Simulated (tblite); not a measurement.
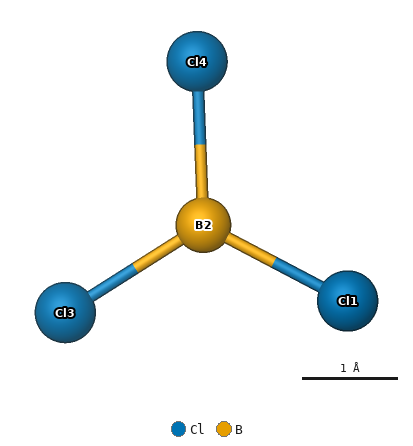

Fig. 1: The structure as given in the input (ball-and-stick view, seen on its broad side; atoms are numbered from 1 in the order of the input). Bond lengths as drawn: B–Cl 1.72 Å.

## Run report: BCl$_{3}$, frequency calculation

The run: frequency calculation of BCl$_{3}$, SMILES ClB(Cl)Cl. Method and program: GFN2-xTB harmonic vibrations, gas phase (tblite 0.8.0).

## Output
```
mode    cm-1     km/mol
  1     224.1      5.90
  2     224.5      5.78
  3     367.6     13.90
  4     427.1      0.00
  5     718.2     77.94
  6     718.5     77.77
ZPE 16.030  H(298)-E 30.893  G(298)-E -56.865 kJ/mol  S 294.34 J/(mol K)
```

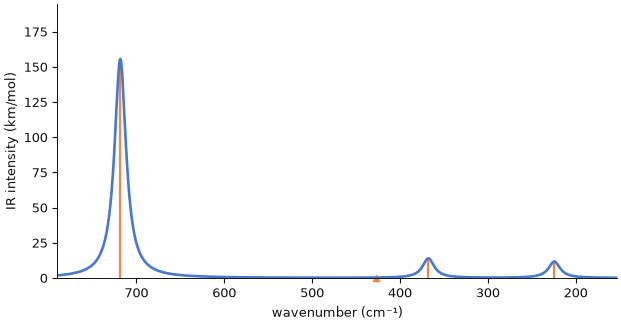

Fig. 2: Harmonic infrared spectrum, unscaled: sticks (degenerate modes added up, dark ones marked on the axis) with a Lorentzian envelope of 16 cm⁻¹ full width, scaled to the tallest stick. 6 modes from 224 to 718 cm⁻¹, none imaginary. The strongest line is at 718 cm⁻¹ (156 km/mol). All modes, in cm⁻¹ (km/mol): 224 (5.9), 224 (5.8), 368 (13.9), 427 (0.0), 718 (78), 718 (78).

This output came from the following input.

## Input
```
{"job": {"kind": "ir", "xc": "GFN2-xTB", "basis": "xTB"}, "charge": 0, "multiplicity": 1}
Cl    -0.854585    -1.491798    -0.009209
B      0.004605     0.002260    -0.012116
Cl    -0.857522     1.494808    -0.001524
Cl     1.727970     0.004276    -0.022858
```

The first line tells a small driver script what to run in tblite; the rest is the geometry in Å.

Launched with:
```bash
OMP_NUM_THREADS=1 python <driver script> task.json out
```

## Summary

```tsv
quantity	value
outcome	converged
total energy	−407.3177 eV
zero-point energy	3.8310 kcal/mol
hardware	1 CPU thread, shared host
peak memory	0.19 GiB
```

Time and hardware: the GFN2-xTB harmonic vibrations run behind this (4 atoms in its input) needed 0.19 s of wall time on one thread of Arm Neoverse N1. The machine was shared with other jobs, which can slow a run.
